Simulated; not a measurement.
# CLiSi2 (charge −1): what the fields show

| atom | x (Å) | y (Å) | z (Å) |
| --- | --- | --- | --- |
| C | 1.0253 | 0.1214 | 0.2106 |
| Li | -0.4347 | -0.9878 | -0.6105 |
| Si | -0.2207 | 0.8184 | 1.2169 |
| Si | 2.1123 | -0.6965 | -0.8849 |

Geometry: B3LYP-D3(BJ)/def2-SVPD; the highest occupied orbital lies above zero, a sign that basis and functional describe the outermost electron poorly.

The calculation used isolated molecule in a Gaussian basis; Kohn-Sham density functional theory, functional PBE0.

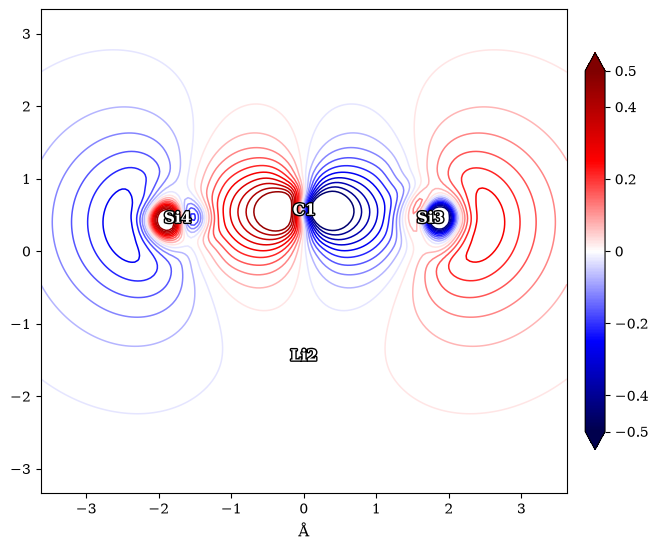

Figure 1. The HOMO−1 on the molecular plane (values in Å⁻³ᐟ²; the overall sign is arbitrary).

Describe this orbital and give its energy.

It lies mainly on Si4 (about 40 %), Si3 (about 40 %) and C1 (about 20 %); it is symmetric in the molecular plane (an in-plane orbital: σ, lone-pair or in-plane π type). Its energy is −1.92 eV.

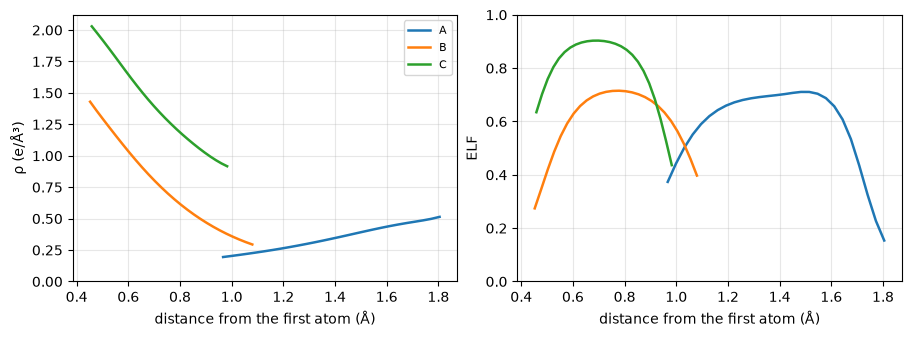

Figure 2. Total electron density and electron localisation function along straight lines between neighbouring atoms. The curves leave out the atomic cores.

Which curve belongs to which contact (C–Li, C–Si and Li–Si)? The first atom named is at distance zero.

Curve A: Li–Si (2.58 Å): ρ is about 0.3 e/Å³ halfway; the ELF peaks at about 0.70 in the valence shell of Si, 1.1 Å from its nucleus, and is about 0.70 at the midpoint. Curve B: C–Li (2.01 Å): ρ at the midpoint is about 0.36 e/Å³; the ELF peaks at about 0.70 in the valence shell of C, 0.8 Å from its nucleus, and is about 0.55 at the midpoint. Curve C: C–Si (1.75 Å): ρ is about 1.1 e/Å³ halfway; the ELF peaks at about 0.90 between the atoms (localised, covalent bonding).

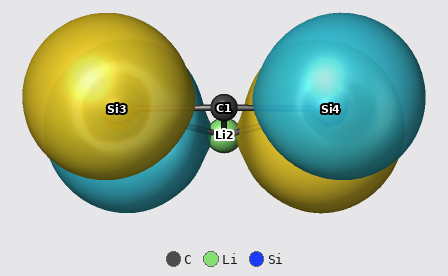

Figure 3. The HOMO at ±0.08 Å⁻³ᐟ² (yellow and cyan are the two phases), seen from one side.

Where does this orbital lie, and at what energy?

By Hirshfeld shares it lies mainly on Si4 (about 40 %), Si3 (about 40 %), Li2 (about 15 %) and C1 (about 5 %); it is symmetric in the molecular plane (an in-plane orbital: σ, lone-pair or in-plane π type). Its energy is 0.52 eV.

Cost: the run behind this (4 atoms in its input) took 17 s on one thread of Intel Xeon at 2.5 GHz (Skylake/Cascade Lake). The command was `dft run input.yaml --threads 1 --pin off --max-ram 2610MiB --events-out events.jsonl --progress --plain --runs-dir runs`. The host was shared with other jobs. The program was a development build.
